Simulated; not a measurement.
# C3H6Si (SMILES CC#C[SiH3]): what the fields show

```xyz
10

C    -1.9711    0.5393   -1.7442
C    -0.9170   -0.4509   -1.5959
C    -0.0241   -1.2895   -1.4704
Si    1.3019   -2.5353   -1.2845
H    -2.9392    0.0611   -2.0025
H    -2.1195    1.1129   -0.8054
H    -1.7303    1.2663   -2.5479
H     1.0392   -3.7132   -2.1824
H     1.3664   -3.0191    0.1383
H     2.6328   -1.9378   -1.6509
```

Geometry: PBE-D3(BJ)/def2-SVP.

Level of theory: isolated molecule in a Gaussian basis; Kohn-Sham density functional theory, functional PBE0.

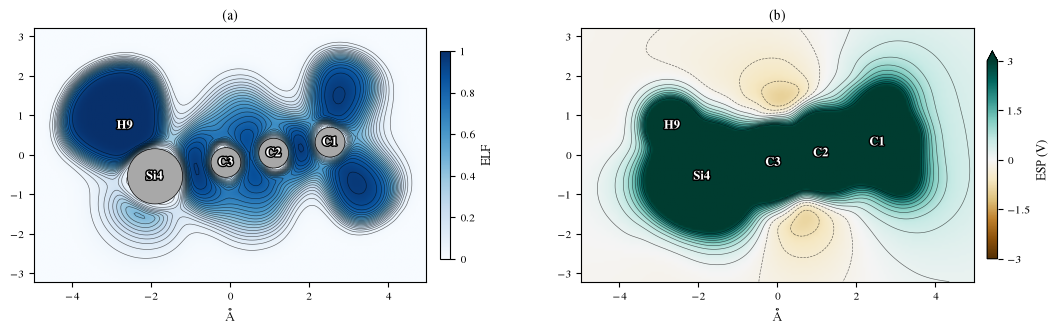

Figure 1. (a) ELF; (b) electrostatic potential on the plane of atoms C3, Si4 and H9. Grey discs cover the atomic cores in the ELF map.

Question: Interpret the plot.

Answer: Atoms in the plane: C, Si and H. C–C (1.23 Å): the ELF peaks at about 0.85 between the atoms; a short, multiple covalent bond. C–Si (1.83 Å): the ELF peaks at about 0.95 between the atoms: localised, covalent bonding. Si–H (1.50 Å): the ELF climbs to about 1 towards the hydrogen, as it does in any bond to H. In this plane, outside the dense part of the molecule, the potential is most negative (−1.0 V) near C3.

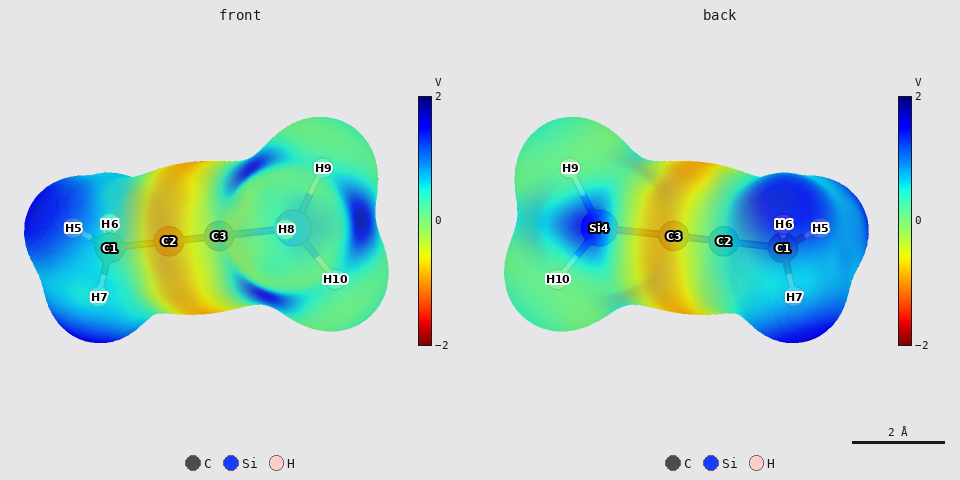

Figure 2. The molecular electrostatic potential painted on the density surface at 0.004 e/bohr³, seen from the front and from behind; red is negative and blue positive.

Question: Describe the electrostatic potential map.

Answer: The most negative region (about −0.9 V, or −21 kcal/mol for a unit charge) lies over C2 and C3, the most positive (about +1.6 V, or +37 kcal/mol for a unit charge) over Si4, H5, H6 and H7.

Question: How polar is the molecule by this calculation?

Answer: Its dipole moment is 1.69 D.

Time and hardware: the run behind this (10 atoms in its input) took 5.4 s of wall time on 2 threads of Intel Xeon at 2.7 GHz. Launch command: `dft run input.yaml --threads 2 --pin off --max-ram 4350MiB --events-out events.jsonl --progress --plain --runs-dir runs`. The host was shared, so the time is rough. The program was a development build.
